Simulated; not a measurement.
```sh
dft run in.yaml --threads 2 --pin off --events-out ev --progress --plain --max-ram 4352MiB
```

```yaml
crystal:
  periodic: [false, false, false]
  atoms:
    - {symbol: F, position_ang: [0.636000, -0.530338, 1.080095]}
    - {symbol: C, position_ang: [-0.042822, 0.686365, 0.386829]}
    - {symbol: Si, position_ang: [1.547272, 1.024784, 1.303171]}
    - {symbol: H, position_ang: [-1.020279, 0.783258, 0.856636]}
    - {symbol: H, position_ang: [-0.065713, 0.443509, -0.674314]}
basis:
  gaussian: {orbitals: def2-TZVPP}
total_charge: 1
hamiltonian: {xc: r2scan, dispersion: d4}
```

What structure does this define?

It has 5 atoms: 1 carbon, 2 hydrogen, 1 fluorine and 1 silicon (CH₂FSi⁺). The point group is Cs.

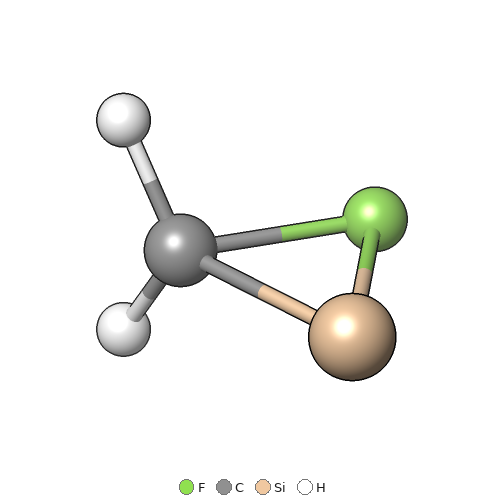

Run time: the r2SCAN-D4/def2-TZVPP run behind this (5 atoms in its input) took 2.1 s of wall time on 2 threads of Arm Neoverse V1. The host was shared, and the program was a development build.
